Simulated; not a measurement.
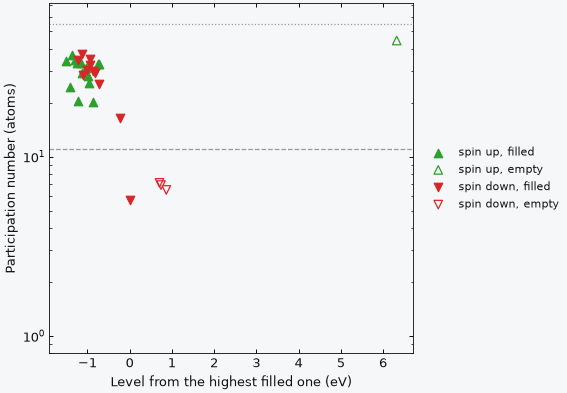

Levels near the gap of a 55-atom cell against the number of atoms over which each spreads (dotted: all atoms; dashed: a fifth of them). Host ZnAl₂O₄ with Ga on a site of Al and a vacancy of Al.

Calculation on Zn₈Al₁₄O₃₂Ga (defect cell), 55 atoms in the cell.

Method: DFT, HSE06, PAW, plane waves, one k point, (0.25, 0.25, 0.25).

Which of these levels are localised (under the dashed line)?

Answer. 4 of the 29 levels shown spread over less than a fifth of the cell: 0.00 eV (spin down, filled, over about 6 atoms, mostly O), 0.71 eV (spin down, empty, over about 7 atoms, mostly O), 0.74 eV (spin down, empty, over about 7 atoms, mostly O) and 0.87 eV (spin down, empty, over about 7 atoms, mostly O).

How far apart are the highest filled and the lowest empty level?

Answer. The lowest empty level lies 0.71 eV above the highest filled one.

One k point in a finite cell, so levels carry errors of tenths of an eV.

A run of the HSE06 single point behind this (55 atoms in its input) took 3.7 min (wall time) on 8 threads of Intel Xeon Platinum 8488C. Launch command: `dft run in.yaml --threads 8 --pin off --max-ram 13300MiB --runs-dir r --events-out ev --progress --plain`. The host was shared with other jobs. The program was a development build.
